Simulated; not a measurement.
# Y on Ni(100): change of the work function, part 2 of 4

Aim: the work function of Ni(100) at several coverages of Y (hollow site), and the dipole that each adsorbate carries.

Plane-wave DFT, PBE, built-in PAW.

So far: Starting point; The clean slab.

**2. The clean slab (continued)**

Site moment by atom:

| atom | site moment (μB) |
| --- | --- |
| Ni1 | 0.763 |
| Ni2 | 0.693 |
| Ni3 | 0.696 |
| Ni4 | 0.758 |

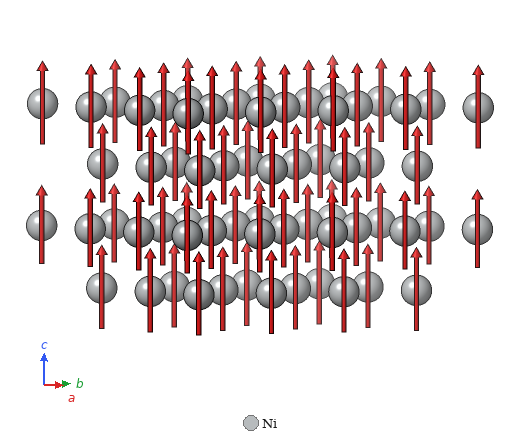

Site moment as arrows, the longest 0.763 μB. Up and down stand for the sign. Arrows give size and sign along the axis of quantisation, drawn up and down the page. 3×4×1 cells are drawn. Some periodic images of atoms are drawn too.

The relaxation took 3 steps and lowered the energy by 0.011 eV; the largest force on the free atoms ends at 0.016 eV/Å.

The work function of the upper face is 4.88 eV.

**3. Adsorbate added, k-mesh 4×4×1, coverage 0.111 ML**

System of this step: YNi36 (Y/Ni(100)). The cell holds 37 atoms: 36 Ni and 1 Y. Its edges and angles: a = 7.467 Å, b = 7.467 Å, c = 25.949 Å, α = 90.0°, β = 90.0°, γ = 90.0°. Vacuum lies along c.

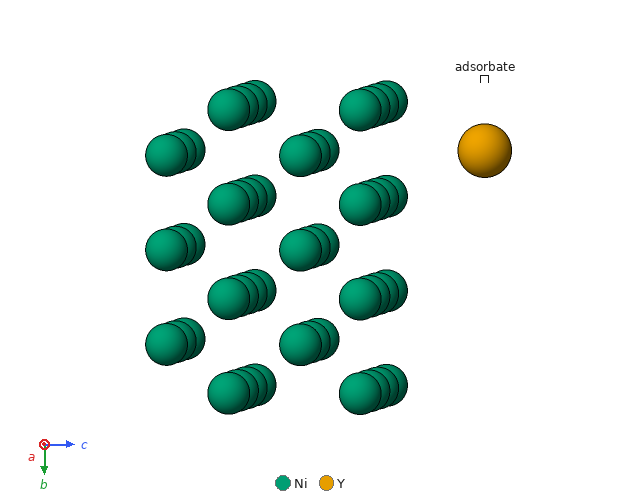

The cell of this step (nickel teal, yttrium orange). Some periodic images of atoms are drawn too.

The clean slab as it ended is repeated in the plane and the adsorbate is set on one face; the cell's size fixes the coverage, and the k-mesh shrinks with it to keep the sampling density about even. Adsorbate and upper layers relax, since the dipole depends on the height.

input.yaml

```yaml
crystal:
  lattice:
    - [7.4670476094, 0.0, 0.0]
    - [0.0, 7.4670476094, 0.0]
    - [0.0, 0.0, 25.949005037]
  atoms:
    - { symbol: Ni, position: [0.1666666667, 0.1666666667, 0.3468341074], spin: 0.76 }
    - { symbol: Ni, position: [0.0, 0.0, 0.414659444], spin: 0.69 }
    - { symbol: Ni, position: [0.1666666667, 0.1666666667, 0.483338338], spin: 0.7 }
    - { symbol: Ni, position: [0.0, 0.0, 0.5485999015], spin: 0.76 }
    - { symbol: Ni, position: [0.1666666667, 0.5, 0.3468341074], spin: 0.76 }
    - { symbol: Ni, position: [0.0, 0.3333333333, 0.414659444], spin: 0.69 }
    - { symbol: Ni, position: [0.1666666667, 0.5, 0.483338338], spin: 0.7 }
    - { symbol: Ni, position: [0.0, 0.3333333333, 0.5485999015], spin: 0.76 }
    - { symbol: Ni, position: [0.1666666667, 0.8333333333, 0.3468341074], spin: 0.76 }
    - { symbol: Ni, position: [0.0, 0.6666666667, 0.414659444], spin: 0.69 }
    - { symbol: Ni, position: [0.1666666667, 0.8333333333, 0.483338338], spin: 0.7 }
    - { symbol: Ni, position: [0.0, 0.6666666667, 0.5485999015], spin: 0.76 }
    - { symbol: Ni, position: [0.5, 0.1666666667, 0.3468341074], spin: 0.76 }
    - { symbol: Ni, position: [0.3333333333, 0.0, 0.414659444], spin: 0.69 }
    - { symbol: Ni, position: [0.5, 0.1666666667, 0.483338338], spin: 0.7 }
    - { symbol: Ni, position: [0.3333333333, 0.0, 0.5485999015], spin: 0.76 }
    - { symbol: Ni, position: [0.5, 0.5, 0.3468341074], spin: 0.76 }
    - { symbol: Ni, position: [0.3333333333, 0.3333333333, 0.414659444], spin: 0.69 }
    - { symbol: Ni, position: [0.5, 0.5, 0.483338338], spin: 0.7 }
    - { symbol: Ni, position: [0.3333333333, 0.3333333333, 0.5485999015], spin: 0.76 }
    - { symbol: Ni, position: [0.5, 0.8333333333, 0.3468341074], spin: 0.76 }
    - { symbol: Ni, position: [0.3333333333, 0.6666666667, 0.414659444], spin: 0.69 }
    - { symbol: Ni, position: [0.5, 0.8333333333, 0.483338338], spin: 0.7 }
    - { symbol: Ni, position: [0.3333333333, 0.6666666667, 0.5485999015], spin: 0.76 }
    - { symbol: Ni, position: [0.8333333333, 0.1666666667, 0.3468341074], spin: 0.76 }
    - { symbol: Ni, position: [0.6666666667, 0.0, 0.414659444], spin: 0.69 }
    - { symbol: Ni, position: [0.8333333333, 0.1666666667, 0.483338338], spin: 0.7 }
    - { symbol: Ni, position: [0.6666666667, 0.0, 0.5485999015], spin: 0.76 }
    - { symbol: Ni, position: [0.8333333333, 0.5, 0.3468341074], spin: 0.76 }
    - { symbol: Ni, position: [0.6666666667, 0.3333333333, 0.414659444], spin: 0.69 }
    - { symbol: Ni, position: [0.8333333333, 0.5, 0.483338338], spin: 0.7 }
    - { symbol: Ni, position: [0.6666666667, 0.3333333333, 0.5485999015], spin: 0.76 }
    - { symbol: Ni, position: [0.8333333333, 0.8333333333, 0.3468341074], spin: 0.76 }
    - { symbol: Ni, position: [0.6666666667, 0.6666666667, 0.414659444], spin: 0.69 }
    - { symbol: Ni, position: [0.8333333333, 0.8333333333, 0.483338338], spin: 0.7 }
    - { symbol: Ni, position: [0.6666666667, 0.6666666667, 0.5485999015], spin: 0.76 }
    - { symbol: "Y", position: [0.1666666667, 0.1666666667, 0.6531658926] }
magnetization:
  spin_polarized: true
kpoints:
  mp_grid: { grid: [4, 4, 1] }
hamiltonian:
  xc: pbe
scf:
  occupations: { method: fermi_dirac, width: 0.1 }
  convergence: { dr2_threshold: 1.0e-08 }
efield:
  axis: 3
  dipole_correction: true
  ramp_position: 0.97
  ramp_width: 0.06
relax:
  f_tol: 0.02
  max_steps: 60
  constraints:
    - { sites: [0, 1, 4, 5, 8, 9, 12, 13, 16, 17, 20, 21, 24, 25, 28, 29, 32, 33] }
output:
  write_potential: true
  write_density: true
  volumetric_format: npy
```

On the command line:

```
$ dft run input.yaml --threads 4 --pin off --max-ram 16384MiB --backend cpu --events-out ev --progress --plain --runs-dir out
```

Numbers of over 12 decimals in the logs are rounded to 6 here.

The log of the run:

```text
[...]
Crystal: 37 atoms, lattice volume = 1446.833 Å³
Basis set: ecut = 420 eV, 28319 PW (Γ), exchange–correlation on 100×100×360 points (8 copies of the dense FFT grid, shifted against one another)
Bands: 412, of which v1, the nominal top of the filled ones, is band 330 counted from 1 (329 counted from 0)
Symmetry: 8 space group operations
k-points: 6 of 16
[...]
Starting moments: Σ|m| = 26.19 μB on 36 of 37 sites
[...]
SCF iter   1: F=—  HF=-214030.786193 eV  |F-HF|=—  |Δ(HF+E_count)|=         —  Δρ=1.96e-2 (↑1.40e-2 ↓1.96e-2)  dr2=7.28e1  dr2_m=1.66e0  M=26.862 μB ∫|m|=28.197 μB  β_m=1.00  ethr=3.10e-3  p=-0.000 e·Å  D=-7.70e-7 V/Å  ΔV_dip=0.00 eV  dr2_dipole=7.13e0  V_vac-E_F(+/−)=6.99/6.99 eV  ⟨swp⟩=10.1  Hψ=25380  notcnv=0  defer=380
[...]
SCF iter  24: F=-214063.451804 eV  HF=-214063.451804 eV  |F-HF|=6.11e-10  |Δ(HF+E_count)|=   1.78e-9  Δρ=2.68e-7 (↑1.37e-7 ↓2.68e-7)  dr2=2.08e-9  dr2_m=2.97e-10  M=23.820 μB ∫|m|=27.677 μB  ethr=1.52e-12  p=0.595 e·Å  D=7.44e-2 V/Å  ΔV_dip=-1.93 eV  dr2_dipole=1.40e-10  V_vac-E_F(+/−)=2.97/4.90 eV  ⟨swp⟩=6.2  Hψ=31145  notcnv=0
SCF 1 converged in 24 iterations: F = -214063.451804 eV  dr2 = 2.08e-9
[...]
relax step   1: F+E_penalty+E_count = -214063.45180375 eV  Δ(F+E_penalty+E_count) = +0.000e0 eV  max|allowed force component| = 3.126e0 eV/Å  Δτ_max = 0.0000 Å  (24 SCF iters, accepted)
[...]
SCF iter  17: F=-214064.141957 eV  HF=-214064.141957 eV  |F-HF|=7.07e-9  |Δ(HF+E_count)|=  3.78e-10  Δρ=4.85e-7 (↑2.40e-7 ↓4.85e-7)  dr2=9.67e-9  dr2_m=4.20e-10  M=23.490 μB ∫|m|=27.342 μB  ethr=1.26e-12  p=0.648 e·Å  D=8.11e-2 V/Å  ΔV_dip=-2.10 eV  dr2_dipole=1.36e-9  V_vac-E_F(+/−)=2.79/4.90 eV  ⟨swp⟩=6.2  Hψ=30377  notcnv=0
SCF 2 converged in 17 iterations: F = -214064.141957 eV  dr2 = 9.67e-9
relax step   2: F+E_penalty+E_count = -214064.14195703 eV  Δ(F+E_penalty+E_count) = -6.902e-1 eV  max|allowed force component| = 3.081e0 eV/Å  Δτ_max = 0.1978 Å  (17 SCF iters, accepted)
SCF iter   1: F=—  HF=-214064.865516 eV  |F-HF|=—  |Δ(HF+E_count)|=         —  Δρ=3.01e-3 (↑2.30e-3 ↓3.01e-3)  dr2=6.58e-1  dr2_m=5.99e-2  M=23.260 μB ∫|m|=27.133 μB  β_m=1.00  ethr=3.70e-4  p=0.648 e·Å  D=8.11e-2 V/Å  ΔV_dip=-2.10 eV  dr2_dipole=1.04e-1  V_vac-E_F(+/−)=2.82/4.92 eV  ⟨swp⟩=6.4  Hψ=13629  notcnv=0  defer=140
[...]
SCF iter  15: F=-214064.789991 eV  HF=-214064.789991 eV  |F-HF|=6.11e-10  |Δ(HF+E_count)|=   2.65e-9  Δρ=2.72e-7 (↑8.02e-8 ↓2.72e-7)  dr2=3.37e-9  dr2_m=1.93e-10  M=23.145 μB ∫|m|=26.954 μB  ethr=1.00e-12  p=0.693 e·Å  D=8.66e-2 V/Å  ΔV_dip=-2.25 eV  dr2_dipole=6.80e-10  V_vac-E_F(+/−)=2.65/4.90 eV  ⟨swp⟩=6.4  Hψ=30996  notcnv=0
SCF 3 converged in 15 iterations: F = -214064.789991 eV  dr2 = 3.37e-9
relax step   3: F+E_penalty+E_count = -214064.78999054 eV  Δ(F+E_penalty+E_count) = -6.480e-1 eV  max|allowed force component| = 2.494e0 eV/Å  Δτ_max = 0.1962 Å  (15 SCF iters, accepted)
[...]
relax step   4: F+E_penalty+E_count = -214065.18554811 eV  Δ(F+E_penalty+E_count) = -3.956e-1 eV  max|allowed force component| = 1.227e0 eV/Å  Δτ_max = 0.1950 Å  (16 SCF iters, accepted)
[...]
relax step   5: F+E_penalty+E_count = -214065.29737376 eV  Δ(F+E_penalty+E_count) = -1.118e-1 eV  max|allowed force component| = 3.620e-1 eV/Å  Δτ_max = 0.2000 Å  (14 SCF iters, accepted)
[...]
relax step   6: F+E_penalty+E_count = -214065.33170826 eV  Δ(F+E_penalty+E_count) = -3.433e-2 eV  max|allowed force component| = 9.491e-2 eV/Å  Δτ_max = 0.0464 Å  (14 SCF iters, accepted)
SCF iter   1: F=—  HF=-214065.339764 eV  |F-HF|=—  |Δ(HF+E_count)|=         —  Δρ=5.74e-4 (↑4.04e-4 ↓5.74e-4)  dr2=1.11e-2  dr2_m=1.31e-3  M=22.597 μB ∫|m|=26.286 μB  β_m=1.00  ethr=1.48e-5  p=0.652 e·Å  D=8.16e-2 V/Å  ΔV_dip=-2.12 eV  dr2_dipole=5.09e-4  V_vac-E_F(+/−)=2.78/4.90 eV  ⟨swp⟩=5.9  Hψ=12776  notcnv=0  defer=95
[...]
SCF iter  14: F=-214065.336485 eV  HF=-214065.336485 eV  |F-HF|=7.74e-9  |Δ(HF+E_count)|=   2.27e-9  Δρ=6.59e-7 (↑7.69e-8 ↓6.59e-7)  dr2=8.51e-9  dr2_m=1.26e-9  M=22.600 μB ∫|m|=26.283 μB  ethr=1.00e-12  p=0.652 e·Å  D=8.16e-2 V/Å  ΔV_dip=-2.12 eV  dr2_dipole=1.70e-10  V_vac-E_F(+/−)=2.78/4.90 eV  ⟨swp⟩=6.2  Hψ=26522  notcnv=0
SCF 7 converged in 14 iterations: F = -214065.336485 eV  dr2 = 8.51e-9
relax step   7: F+E_penalty+E_count = -214065.33648496 eV  Δ(F+E_penalty+E_count) = -4.777e-3 eV  max|allowed force component| = 1.273e-2 eV/Å  Δτ_max = 0.0151 Å  (14 SCF iters, accepted)
NSCF: frozen V_eff on 6 k-points
the search or the solves at the SCF's close seem to have found levels that the self-consistency loop had missed (the run counts 1). By its estimate they hold under 1e-12 electrons; where the run keeps them, the occupations were computed again with them
[...]
SCF converged after 14 iterations
Magnetization: 22.6003 μB (340.8001 up, 318.1999 down)
Absolute magnetization: 26.3075 μB (∫|ρ↑−ρ↓|, with the PAW one-centre terms)
[...]
Per-site moments (μB) at R_I (Å): [(0.757850, 1.026719), (0.688605, 1.026719), (0.650006, 1.014493), (0.425078, 1.010389), (0.759107, 1.026719), (0.688605, 1.026719), (0.655620, 1.013858), (0.425078, 1.010389), (0.759107, 1.026719), (0.685724, 1.026719), (0.655620, 1.013858), (0.702394, 1.013858), (0.759107, 1.026719), (0.688605, 1.026719), (0.655620, 1.013858), (0.425078, 1.010389), (0.765120, 1.026719), (0.688605,  [...]
Free energy (F): -214065.336485 eV
[...]
Internal energy: -214063.243823 eV  (E = F + TS)
E sigma→0 (E₀):  -214064.290154 eV
Entropy (-TS):   -2.092662 eV (-56.558 meV/atom)
Fermi energy:    2.463460 eV
Dipole field:    D = 0.081587 V/Å  (p = 0.652346 e·Å, saw-weighted, corrected)
Work function:   Φ+ = 2.7824 eV   Φ− = 4.8995 eV
[...]
--- Forces (eV/Å), atoms counted from 1 ---
  atom   1  Ni     0.00000000     0.00000000     0.32198066
  atom   2  Ni     0.00264881     0.00264881    -0.26855401
  atom   3  Ni    -0.00000000     0.00000000     0.00268529
  atom   4  Ni     0.00457204     0.00457204     0.00013470
  atom   5  Ni     0.00000000     0.00437528     0.32361449
  atom   6  Ni     0.00264881    -0.00264881    -0.26855401
  atom   7  Ni     0.00000000     0.01193890     0.00747934
  atom   8  Ni     0.00457204    -0.00457204     0.00013470
  atom   9  Ni     0.00000000    -0.00437528     0.32361449
  atom  10  Ni    -0.01295061     0.00000000    -0.34681926
  atom  11  Ni     0.00000000    -0.01193890     0.00747934
  atom  12  Ni     0.00122264     0.00000000    -0.01025628
  atom  13  Ni     0.00437528     0.00000000     0.32361449
  atom  14  Ni    -0.00264881     0.00264881    -0.26855401
  atom  15  Ni     0.01193890     0.00000000     0.00747934
  atom  16  Ni    -0.00457204     0.00457204     0.00013470
  atom  17  Ni     0.00380318     0.00380318     0.33314366
  atom  18  Ni    -0.00264881    -0.00264881    -0.26855401
  atom  19  Ni     0.00705770     0.00705770     0.00973043
  atom  20  Ni    -0.00457204    -0.00457204     0.00013470
  atom  21  Ni     0.00380318    -0.00380318     0.33314366
  atom  22  Ni     0.01295061     0.00000000    -0.34681926
  atom  23  Ni     0.00705770    -0.00705770     0.00973043
  atom  24  Ni    -0.00122264     0.00000000    -0.01025628
  atom  25  Ni    -0.00437528     0.00000000     0.32361449
  atom  26  Ni     0.00000000    -0.01295061    -0.34681926
  atom  27  Ni    -0.01193890     0.00000000     0.00747934
  atom  28  Ni     0.00000000     0.00122264    -0.01025628
  atom  29  Ni    -0.00380318     0.00380318     0.33314366
  atom  30  Ni     0.00000000     0.01295061    -0.34681926
  atom  31  Ni    -0.00705770     0.00705770     0.00973043
  atom  32  Ni     0.00000000    -0.00122264    -0.01025628
  atom  33  Ni    -0.00380318    -0.00380318     0.33314366
  atom  34  Ni    -0.00000000     0.00000000    -0.49874687
  atom  35  Ni    -0.00705770    -0.00705770     0.00973043
  atom  36  Ni    -0.00000000     0.00000000    -0.00708408
  atom  37  Y     -0.00000000     0.00000000    -0.01272723
  max |Σ_I F_I| component: 4.47e-8 eV/Å
--- Band table (eV; the first three rows and the last of 12) ---
  k-point 0 ↑: bands = [... 326 lower, 1.8166, 1.8277, 1.8908, 1.8980, 1.8981, 1.8981, 1.9056, 1.9077, ... 78 higher]
  k-point 1 ↑: bands = [... 326 lower, 1.8594, 1.8662, 1.8756, 1.8867, 1.8935, 1.8995, 1.9058, 1.9153, ... 78 higher]
  k-point 2 ↑: bands = [... 326 lower, 1.8583, 1.8624, 1.8726, 1.8751, 1.8771, 1.8844, 1.9515, 1.9527, ... 78 higher]
  k-point 5 ↓: bands = [... 326 lower, 2.6539, 2.6544, 2.7282, 2.7282, 2.7537, 2.7599, 2.8420, 2.8722, ... 78 higher]
--- Relaxed structure (7 steps of the walk, 7 accepted, 0 SCFs on fresh bases) ---
  F+E_penalty+E_count = -214065.33648496 eV   max|allowed force component| = 1.273e-2 eV/Å
  atoms:
    - { symbol: Ni, position: [0.166667, 0.166667, 0.346834] }
    - { symbol: Ni, position: [1.6666659794015235e-11, 1.6666659794015235e-11, 0.414659] }
    - { symbol: Ni, position: [0.166667, 0.166667, 0.483781] }
    - { symbol: Ni, position: [-0.00214826, -0.00214826, 0.549074] }
    - { symbol: Ni, position: [0.166667, 0.500000, 0.346834] }
    - { symbol: Ni, position: [1.6666659794015235e-11, 0.333333, 0.414659] }
    - { symbol: Ni, position: [0.166667, 0.501225, 0.483119] }
    - { symbol: Ni, position: [-0.00214826, 0.335482, 0.549074] }
    - { symbol: Ni, position: [0.166667, 0.833333, 0.346834] }
    - { symbol: Ni, position: [1.6666659794015235e-11, 0.666667, 0.414659] }
    - { symbol: Ni, position: [0.166667, 0.832108, 0.483119] }
    - { symbol: Ni, position: [0.00017098, 0.666667, 0.549524] }
    - { symbol: Ni, position: [0.500000, 0.166667, 0.346834] }
    - { symbol: Ni, position: [0.333333, 1.6666659794015235e-11, 0.414659] }
    - { symbol: Ni, position: [0.501225, 0.166667, 0.483119] }
    - { symbol: Ni, position: [0.335482, -0.00214826, 0.549074] }
    - { symbol: Ni, position: [0.500000, 0.500000, 0.346834] }
    - { symbol: Ni, position: [0.333333, 0.333333, 0.414659] }
    - { symbol: Ni, position: [0.501175, 0.501175, 0.483017] }
    - { symbol: Ni, position: [0.335482, 0.335482, 0.549074] }
    - { symbol: Ni, position: [0.500000, 0.833333, 0.346834] }
    - { symbol: Ni, position: [0.333333, 0.666667, 0.414659] }
    - { symbol: Ni, position: [0.501175, 0.832158, 0.483017] }
    - { symbol: Ni, position: [0.333162, 0.666667, 0.549524] }
    - { symbol: Ni, position: [0.833333, 0.166667, 0.346834] }
    - { symbol: Ni, position: [0.666667, 1.6666659794015235e-11, 0.414659] }
    - { symbol: Ni, position: [0.832108, 0.166667, 0.483119] }
    - { symbol: Ni, position: [0.666667, 0.00017098, 0.549524] }
    - { symbol: Ni, position: [0.833333, 0.500000, 0.346834] }
    - { symbol: Ni, position: [0.666667, 0.333333, 0.414659] }
    - { symbol: Ni, position: [0.832158, 0.501175, 0.483017] }
    - { symbol: Ni, position: [0.666667, 0.333162, 0.549524] }
    - { symbol: Ni, position: [0.833333, 0.833333, 0.346834] }
    - { symbol: Ni, position: [0.666667, 0.666667, 0.414659] }
    - { symbol: Ni, position: [0.832158, 0.832158, 0.483017] }
    - { symbol: Ni, position: [0.666667, 0.666667, 0.549011] }
    - { symbol: Y, position: [0.166667, 0.166667, 0.621617] }
```

It took 70 min on 4 threads of Arm Neoverse V1, shared host; peak memory 12 GiB; 4.5 h of CPU time.

Relaxation path:

| step | energy less that of the first step (eV) | largest force component (eV/Å) |
| --- | --- | --- |
| 1 | 0.0000 | 3.1257 |
| 2 | -0.6902 | 3.0807 |
| 3 | -1.3382 | 2.4935 |
| 4 | -1.7337 | 1.2271 |
| 5 | -1.8456 | 0.3620 |
| 6 | -1.8799 | 0.0949 |
| 7 | -1.8847 | 0.0127 |

The run keeps the 8 symmetry operations that it works with, so distortions that break them were not tested.

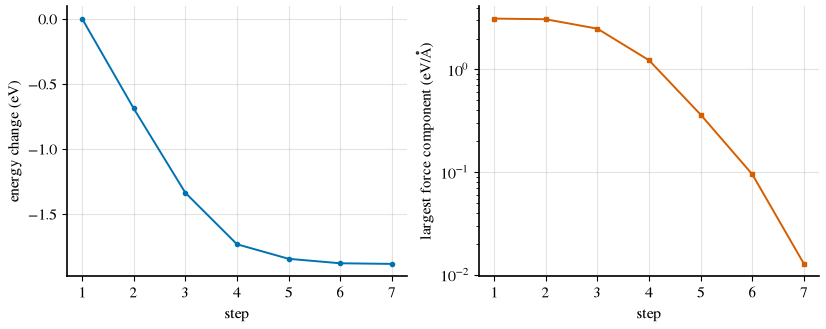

Energy and largest force along the relaxation.

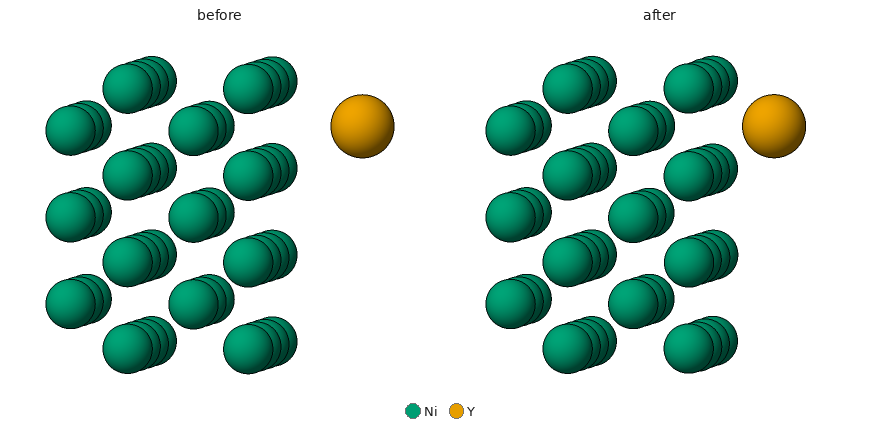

Before and after, at one scale.

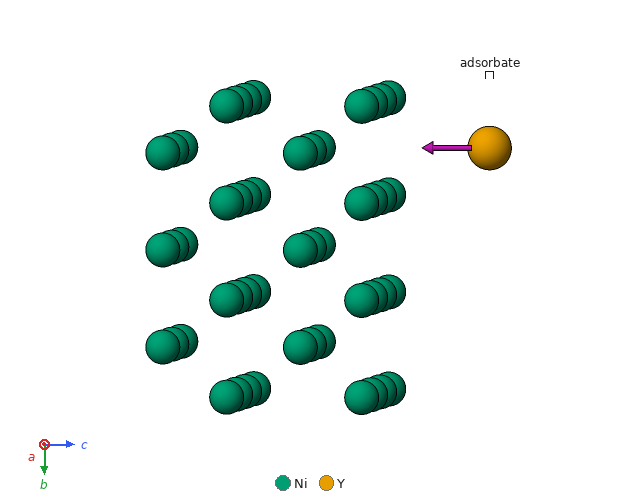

Displacements in the relaxation, exaggerated; the longest in the cell stands for 0.82 Å. Some periodic images of atoms are drawn too.

The atoms that moved most (Å):

| atom | dx | dy | dz | length |
| --- | --- | --- | --- | --- |
| Y37 | 0.000 | 0.000 | -0.819 | 0.819 |
| Ni4 | -0.016 | -0.016 | 0.012 | 0.026 |
| Ni16 | 0.016 | -0.016 | 0.012 | 0.026 |
| Ni8 | -0.016 | 0.016 | 0.012 | 0.026 |
| Ni20 | 0.016 | 0.016 | 0.012 | 0.026 |
| Ni24 | -0.001 | 0.000 | 0.024 | 0.024 |
| Ni32 | 0.000 | -0.001 | 0.024 | 0.024 |
| Ni28 | 0.000 | 0.001 | 0.024 | 0.024 |

Final coordinates:

```cif
data_structure
_symmetry_space_group_name_H-M 'P 1'
_symmetry_Int_Tables_number 1
_cell_length_a 7.4670
_cell_length_b 7.4670
_cell_length_c 25.9490
_cell_angle_alpha 90.000
_cell_angle_beta 90.000
_cell_angle_gamma 90.000
_cell_volume 1446.83
loop_
_atom_site_label
_atom_site_type_symbol
_atom_site_fract_x
_atom_site_fract_y
_atom_site_fract_z
_atom_site_occupancy
Ni1 Ni 0.16667 0.16667 0.34683 1
Ni2 Ni 0.00000 0.00000 0.41466 1
Ni3 Ni 0.16667 0.16667 0.48378 1
Ni4 Ni 0.99785 0.99785 0.54907 1
Ni5 Ni 0.16667 0.50000 0.34683 1
Ni6 Ni 0.00000 0.33333 0.41466 1
Ni7 Ni 0.16667 0.50122 0.48312 1
Ni8 Ni 0.99785 0.33548 0.54907 1
Ni9 Ni 0.16667 0.83333 0.34683 1
Ni10 Ni 0.00000 0.66667 0.41466 1
Ni11 Ni 0.16667 0.83211 0.48312 1
Ni12 Ni 0.00017 0.66667 0.54952 1
Ni13 Ni 0.50000 0.16667 0.34683 1
Ni14 Ni 0.33333 0.00000 0.41466 1
Ni15 Ni 0.50122 0.16667 0.48312 1
Ni16 Ni 0.33548 0.99785 0.54907 1
Ni17 Ni 0.50000 0.50000 0.34683 1
Ni18 Ni 0.33333 0.33333 0.41466 1
Ni19 Ni 0.50117 0.50117 0.48302 1
Ni20 Ni 0.33548 0.33548 0.54907 1
Ni21 Ni 0.50000 0.83333 0.34683 1
Ni22 Ni 0.33333 0.66667 0.41466 1
Ni23 Ni 0.50117 0.83216 0.48302 1
Ni24 Ni 0.33316 0.66667 0.54952 1
Ni25 Ni 0.83333 0.16667 0.34683 1
Ni26 Ni 0.66667 0.00000 0.41466 1
Ni27 Ni 0.83211 0.16667 0.48312 1
Ni28 Ni 0.66667 0.00017 0.54952 1
Ni29 Ni 0.83333 0.50000 0.34683 1
Ni30 Ni 0.66667 0.33333 0.41466 1
Ni31 Ni 0.83216 0.50117 0.48302 1
Ni32 Ni 0.66667 0.33316 0.54952 1
Ni33 Ni 0.83333 0.83333 0.34683 1
Ni34 Ni 0.66667 0.66667 0.41466 1
Ni35 Ni 0.83216 0.83216 0.48302 1
Ni36 Ni 0.66667 0.66667 0.54901 1
Y37 Y 0.16667 0.16667 0.62162 1
```

This step gave:

```
energy at zero smearing        : -214064.2902 eV
total moment                   : 22.60 μB
work function, upper face      : 2.782 eV
work function, lower face      : 4.900 eV
dipole along the normal        : 0.6523 e·Å
step between the vacuum levels : -2.117 eV
```

[end of part 2 of 4]

[Logs are printed without paths, hosts, clocks, repeated set-up lines and the standing remarks that a program may print on its own settings, such as how far it seeks lower states.]

[Hosts, paths, dates, database ids (printed as entryN), source tags and the programs' standing remarks are cut or masked in the printed files.]

[Maps of the electrostatic potential energy from the program leave out the sawtooth potential of an applied field or a dipole correction, so their vacuum need not be flat; planar profiles and work functions include it.]
